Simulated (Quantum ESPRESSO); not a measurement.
# HfO2, fluorite type, strained in the (001) plane: a series in biaxial strain in the plane, part 4 of 6

Wanted: a table for HfO2, fluorite type, strained in the (001) plane against biaxial strain in the plane, and what can be fitted to it.

Quantum ESPRESSO 7.5; plane-wave DFT, PBE, JTH PAW pseudopotentials.

So far. Step 2 (Relaxing cell and ions of the reference):  The last row is no step: it is a fresh SCF in the final cell with a new plane-wave basis, +1 meV from the row before. Step 3 (Relaxing cell and ions, -4 %):  The last row is no step: it is a fresh SCF in the final cell with a new plane-wave basis, -4 meV from the row before.

**6. Relaxing cell and ions, -3 %**

The input, m1.relax.in:

```
&control
  prefix = 'm1.relax'
  outdir = './out'
  pseudo_dir = './pseudo'
  nstep = 40
  forc_conv_thr = 0.001
  calculation = 'vc-relax'
/
&system
  ibrav = 0
  nat = 6
  ntyp = 2
  ecutwfc = 56
  ecutrho = 448
  occupations = 'fixed'
/
&electrons
  conv_thr = 1e-10
  mixing_beta = 0.6
  electron_maxstep = 120
/
&ions
/
&cell
  cell_dofree = 'z'
  press_conv_thr = 0.3
/
ATOMIC_SPECIES
  Hf  178.4900  Hf.GGA_PBE-JTH.UPF
  O   15.9990  O.GGA_PBE-JTH.UPF
CELL_PARAMETERS angstrom
  3.47526445517000 0.00000000000000 0.00000000000000
  0.00000000000000 3.47526445517000 0.00000000000000
  0.00000000000000 0.00000000000000 5.06677199900000
ATOMIC_POSITIONS crystal
  Hf  0.000000000000 0.000000000000 0.000000000000
  O   0.500000000000 0.000000000000 0.250000100900
  O   0.000000000000 0.500000000000 0.250000100900
  Hf  0.500000000000 0.500000000000 0.500000000000
  O   0.500000000000 0.000000000000 0.749999899100
  O   0.000000000000 0.500000000000 0.749999899100
K_POINTS automatic
  8 8 6 0 0 0
```

The run is started by

```console
$ OMP_NUM_THREADS=1 mpirun -n 4 pw.x -nk 4 -in m1.relax.in > m1.relax.out
```

Log:

```text
[banner, memory and clock lines left out]
Program PWSCF v.7.5 starts
[...]
Message from routine setup:
[...]
number of electrons       =        48.00
     number of Kohn-Sham states=           24
     kinetic-energy cutoff     =      56.0000  Ry
     charge density cutoff     =     448.0000  Ry
[...]
number of k points=    60
[...]
Dense  grid:    66093 G-vectors     FFT dimensions: (  45,  45,  72)
[...]
Starting wfcs are   68 randomized atomic wfcs
[...]
estimated scf accuracy    <       2.12690230 Ry
[...]
estimated scf accuracy    <       1.25353821 Ry
[...]
estimated scf accuracy    <       0.02742196 Ry
[...]
estimated scf accuracy    <       0.07143750 Ry
[...]
estimated scf accuracy    <       0.02540442 Ry
[...]
estimated scf accuracy    <       0.00017448 Ry
[...]
estimated scf accuracy    <       0.00013269 Ry
[...]
estimated scf accuracy    <       0.00003405 Ry
[...]
estimated scf accuracy    <       0.00001834 Ry
[...]
estimated scf accuracy    <       0.00000397 Ry
[...]
estimated scf accuracy    <          2.5E-09 Ry
[...]
estimated scf accuracy    <       0.00000001 Ry
[...]
estimated scf accuracy    <       0.00000002 Ry
[...]
estimated scf accuracy    <          1.5E-09 Ry
[...]
estimated scf accuracy    <          2.7E-10 Ry
[...]
estimated scf accuracy    <          1.8E-10 Ry
[...]
estimated scf accuracy    <          1.1E-10 Ry
[...]
highest occupied level (ev):    13.9286
!    total energy              =   -1560.02817698 Ry
[...]
estimated scf accuracy    <          2.8E-11 Ry
[...]
one-electron contribution =     -37.52667388 Ry
     hartree contribution      =      50.96983821 Ry
     xc contribution           =     -82.08792836 Ry
     ewald contribution        =    -277.08455226 Ry
[...]
convergence has been achieved in  18 iterations
[...]
Total force =     0.000002     Total SCF correction =     0.000000
[...]
estimated scf accuracy    <       0.00010833 Ry
[...]
estimated scf accuracy    <       0.00012911 Ry
[...]
estimated scf accuracy    <       0.00003105 Ry
[...]
estimated scf accuracy    <       0.00000933 Ry
[...]
estimated scf accuracy    <       0.00000110 Ry
[...]
estimated scf accuracy    <       0.00000055 Ry
[...]
estimated scf accuracy    <          6.3E-09 Ry
[...]
estimated scf accuracy    <          1.4E-10 Ry
[...]
estimated scf accuracy    <          1.4E-10 Ry
[...]
highest occupied level (ev):    13.7716
!    total energy              =   -1560.02924313 Ry
[...]
estimated scf accuracy    <          1.7E-12 Ry
[...]
one-electron contribution =     -39.00991460 Ry
     hartree contribution      =      51.32313629 Ry
     xc contribution           =     -82.02455700 Ry
     ewald contribution        =    -276.01657493 Ry
[...]
convergence has been achieved in  10 iterations
[...]
Total force =     0.000001     Total SCF correction =     0.000001
[...]
estimated scf accuracy    <       0.00000052 Ry
[...]
estimated scf accuracy    <       0.00000060 Ry
[...]
estimated scf accuracy    <       0.00000014 Ry
[...]
estimated scf accuracy    <       0.00000004 Ry
[...]
estimated scf accuracy    <          4.8E-09 Ry
[...]
estimated scf accuracy    <          2.5E-09 Ry
[...]
estimated scf accuracy    <          4.5E-11 Ry
[...]
highest occupied level (ev):    13.7820
!    total energy              =   -1560.02924926 Ry
[...]
estimated scf accuracy    <          4.4E-13 Ry
[...]
one-electron contribution =     -38.91036924 Ry
     hartree contribution      =      51.29937218 Ry
     xc contribution           =     -82.02881714 Ry
     ewald contribution        =    -276.08827037 Ry
[...]
convergence has been achieved in   8 iterations
[...]
Total force =     0.000000     Total SCF correction =     0.000000
[...]
number of electrons       =        48.00
     number of Kohn-Sham states=           24
     kinetic-energy cutoff     =      56.0000  Ry
     charge density cutoff     =     448.0000  Ry
[...]
number of k points=    60
[...]
Dense  grid:    66901 G-vectors     FFT dimensions: (  45,  45,  72)
[...]
Starting wfcs are   68 randomized atomic wfcs
[...]
estimated scf accuracy    <       2.06525137 Ry
[...]
estimated scf accuracy    <       1.20517464 Ry
[...]
estimated scf accuracy    <       0.02369894 Ry
[...]
estimated scf accuracy    <       0.06785095 Ry
[...]
estimated scf accuracy    <       0.02420658 Ry
[...]
estimated scf accuracy    <       0.00065766 Ry
[...]
estimated scf accuracy    <       0.00015642 Ry
[...]
estimated scf accuracy    <       0.00002829 Ry
[...]
estimated scf accuracy    <       0.00002864 Ry
[...]
estimated scf accuracy    <       0.00000340 Ry
[...]
estimated scf accuracy    <       0.00000001 Ry
[...]
estimated scf accuracy    <       0.00000002 Ry
[...]
estimated scf accuracy    <          1.5E-09 Ry
[...]
estimated scf accuracy    <          3.0E-10 Ry
[...]
estimated scf accuracy    <          1.7E-10 Ry
[...]
estimated scf accuracy    <          9.6E-11 Ry
[...]
estimated scf accuracy    <          2.0E-11 Ry
[...]
estimated scf accuracy    <          1.6E-12 Ry
[...]
highest occupied level (ev):    13.7822
!    total energy              =   -1560.02946203 Ry
[...]
estimated scf accuracy    <          2.4E-13 Ry
[...]
one-electron contribution =     -38.91062240 Ry
     hartree contribution      =      51.29950301 Ry
     xc contribution           =     -82.02890114 Ry
     ewald contribution        =    -276.08827037 Ry
[...]
convergence has been achieved in  19 iterations
[...]
Total force =     0.000000     Total SCF correction =     0.000000
[...]
```

Elapsed: 2.1 min, on 4 MPI ranks of Arm Neoverse V1, shared host; peak memory 0.56 GiB; 8.3 min of CPU time.

The steps of the relaxation:

```
step  energy less that of the first step (eV)  largest force (eV/Å)  volume (Å³)
   1                                   0.0000                0.0000        61.19
   2                                  -0.0145                0.0000        61.92
   3                                  -0.0146                0.0000        61.87
   4                                  -0.0175                0.0000        61.87
```

```
conventional cell, symmetrised  before  after  change
                         a (Å)   3.475  3.475  -0.0 %
                         b (Å)   3.475  3.475  -0.0 %
                         c (Å)   5.067  5.123  +1.1 %
              volume (Å³/atom)   10.20  10.31  +1.1 %
```

Final coordinates:

```cif
data_structure
_symmetry_space_group_name_H-M 'P 1'
_symmetry_Int_Tables_number 1
_cell_length_a 3.4753
_cell_length_b 3.4753
_cell_length_c 5.1229
_cell_angle_alpha 90.000
_cell_angle_beta 90.000
_cell_angle_gamma 90.000
_cell_volume 61.87
loop_
_atom_site_label
_atom_site_type_symbol
_atom_site_fract_x
_atom_site_fract_y
_atom_site_fract_z
_atom_site_occupancy
Hf1 Hf 0.00000 0.00000 0.00000 1
O2 O 0.50000 0.00000 0.25000 1
O3 O 0.00000 0.50000 0.25000 1
Hf4 Hf 0.50000 0.50000 0.50000 1
O5 O 0.50000 0.00000 0.75000 1
O6 O 0.00000 0.50000 0.75000 1
```

 The last row is no step: it is a fresh SCF in the final cell with a new plane-wave basis, -3 meV from the row before.

Read from the output:

| Property | Result |
| --- | --- |
| free energy | -21225.2821 eV |
| valence top, on the run's zero | 13.78 eV |

**7. SCF with pw.x, -3 %**

The input, m1.scf.in:

```
&control
  prefix = 'm1.scf'
  outdir = './out'
  pseudo_dir = './pseudo'
  calculation = 'scf'
  tprnfor = .true.
/
&system
  ibrav = 0
  nat = 6
  ntyp = 2
  ecutwfc = 45
  ecutrho = 360
  occupations = 'fixed'
  nbnd = 28
/
&electrons
  conv_thr = 1e-09
  mixing_beta = 0.6
  electron_maxstep = 120
/
ATOMIC_SPECIES
  Hf  178.4900  Hf.GGA_PBE-JTH.UPF
  O   15.9990  O.GGA_PBE-JTH.UPF
CELL_PARAMETERS angstrom
  3.47526445500000 0.00000000000000 0.00000000000000
  0.00000000000000 3.47526445500000 0.00000000000000
  0.00000000000000 0.00000000000000 5.12286279800000
ATOMIC_POSITIONS crystal
  Hf  0.000000000000 0.000000000000 0.000000000000
  O   0.500000000000 0.000000000000 0.249999919800
  O   0.000000000000 0.500000000000 0.249999919800
  Hf  0.500000000000 0.500000000000 0.500000000000
  O   0.500000000000 0.000000000000 0.750000080200
  O   0.000000000000 0.500000000000 0.750000080200
K_POINTS automatic
  8 8 6 0 0 0
```

The run is started by

```console
$ OMP_NUM_THREADS=1 mpirun -n 4 pw.x -nk 4 -in m1.scf.in > m1.scf.out
```

Log:

```text
[banner, memory and clock lines left out]
Program PWSCF v.7.5 starts
[...]
Message from routine setup:
[...]
number of electrons       =        48.00
     number of Kohn-Sham states=           28
     kinetic-energy cutoff     =      45.0000  Ry
     charge density cutoff     =     360.0000  Ry
[...]
number of k points=    60
[...]
Dense  grid:    48183 G-vectors     FFT dimensions: (  40,  40,  60)
[...]
Starting wfcs are   68 randomized atomic wfcs
[...]
estimated scf accuracy    <       2.12846616 Ry
[...]
estimated scf accuracy    <       1.53716160 Ry
[...]
estimated scf accuracy    <       0.01347029 Ry
[...]
estimated scf accuracy    <       0.02746107 Ry
[...]
estimated scf accuracy    <       0.00022148 Ry
[...]
estimated scf accuracy    <       0.00628819 Ry
[...]
estimated scf accuracy    <       0.00022157 Ry
[...]
estimated scf accuracy    <       0.00001911 Ry
[...]
estimated scf accuracy    <       0.00000215 Ry
[...]
estimated scf accuracy    <       0.00000093 Ry
[...]
estimated scf accuracy    <       0.00000009 Ry
[...]
estimated scf accuracy    <       0.00000001 Ry
[...]
estimated scf accuracy    <          4.0E-09 Ry
[...]
estimated scf accuracy    <          1.1E-09 Ry
[...]
highest occupied, lowest unoccupied level (ev):    13.7843   17.2886
!    total energy              =   -1560.02387430 Ry
[...]
estimated scf accuracy    <          2.0E-10 Ry
[...]
one-electron contribution =     -38.90494627 Ry
     hartree contribution      =      51.29648709 Ry
     xc contribution           =     -82.02620576 Ry
     ewald contribution        =    -276.08827038 Ry
[...]
convergence has been achieved in  15 iterations
[...]
Total force =     0.000001     Total SCF correction =     0.000000
[...]
```

It took 31 s on 4 MPI ranks; peak memory 0.45 GiB.

This step gave:

* free energy: -21225.2061 eV
* conduction bottom, on the run's zero: 17.29 eV
* gap by band count: 3.504 eV

**8. Complex band structure, -3 %**

The input, m1.cbs.in:

```
&inputcond
  outdir = './out'
  prefixl = 'm1.scf'
  band_file = 'm1.cbs'
  ikind = 0
  ewind = 4.0
  epsproj = 1e-05
  nz1 = 7
  energy0 = 6.0
  denergy = -0.15
/
3
  0.00000000 0.00000000 1.00000000
  0.50000000 0.00000000 1.00000000
  0.50000000 0.50000000 1.00000000
48
```

The run is started by

```console
$ OMP_NUM_THREADS=1 mpirun -n 4 pwcond.x -in m1.cbs.in > m1.cbs.out
```

Log:

```text
[banner, memory and clock lines left out]
Program PWCOND v.7.5 starts
[citation notice left out]

[...]
./out/m1.scf.save/
     file Hf.GGA_PBE-JTH.UPF: wavefunction(s)  5S 5P 6P 5D 0D renormalized
     file O.GGA_PBE-JTH.UPF: wavefunction(s)  0S 2P 0P renormalized

     IMPORTANT: XC functional enforced from input :
     Exchange-correlation= PBE
                           (   1   4   3   4   0   0   0)
     Any further DFT definition will be discarded
     Please, verify this is what you really want

[...]
Right moving states:
   k1(2pi/a)   k2(2pi/a)   E-Ef (eV)
 Left moving states:
   k1(2pi/a)   k2(2pi/a)   E-Ef (eV)
[... further energies and points left out ...]
---  E-Ef =   -0.9000000  k =    0.5000000   0.5000000
---  ie =         47  ik =          3
 Nchannels of the left tip =            0
 Right moving states:
   k1(2pi/a)   k2(2pi/a)   E-Ef (eV)
 Left moving states:
   k1(2pi/a)   k2(2pi/a)   E-Ef (eV)

---  E-Ef =   -1.0500000  k =    0.5000000   0.5000000
---  ie =         48  ik =          3
 Nchannels of the left tip =            0
 Right moving states:
   k1(2pi/a)   k2(2pi/a)   E-Ef (eV)
 Left moving states:
   k1(2pi/a)   k2(2pi/a)   E-Ef (eV)

[...]
```

Elapsed: 2.4 min, on 4 MPI ranks; peak memory 0.28 GiB; 9.4 min of CPU time.

K across = (0, 0) in the cell's reciprocal vectors; values within 0.0025 1/Å of each other count once, columns are sorted by size at each energy, a dash where no further value was kept. The Im kz of the slowest decaying states by energy, zero at the highest filled level of the SCF mesh:

```
energy (eV)  decay 1 (Å⁻¹)  decay 2 (Å⁻¹)  decay 3 (Å⁻¹)
     -1.050          0.085          0.635           0.93
     -0.450          0.039          0.187          0.343
      0.000          0.177          0.225          0.518
      0.450          0.238          0.249          0.599
      1.050          0.265          0.289          0.662
      1.500          0.268          0.315          0.694
      1.950          0.261          0.332           0.64
      2.550          0.234          0.345          0.544
      3.000          0.189          0.349          0.446
      3.450          0.071          0.295          0.346
      4.050          0.092          0.334          0.578
      4.500          0.145          0.318          0.491
      4.950          0.294           0.31            0.4
      5.550          0.243          0.272          0.402
      6.000          0.137          0.183           0.32
```

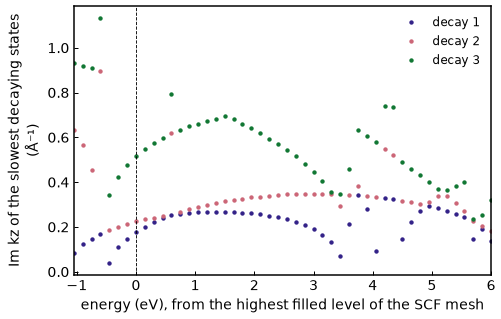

Im kz of the slowest decaying states against energy.

(Continued in part 5 of 6.)

[Logs are printed without paths, hosts, clocks, repeated set-up lines and the standing remarks that a program may print on its own settings, such as how far it seeks lower states.]

[Hosts, paths, dates, database ids (printed as entryN), source tags and the programs' standing remarks are cut or masked in the printed files.]

[Maps of the electrostatic potential energy from the unnamed code leave out the sawtooth potential of an applied field or a dipole correction, so their vacuum need not be flat; planar profiles and work functions include it.]
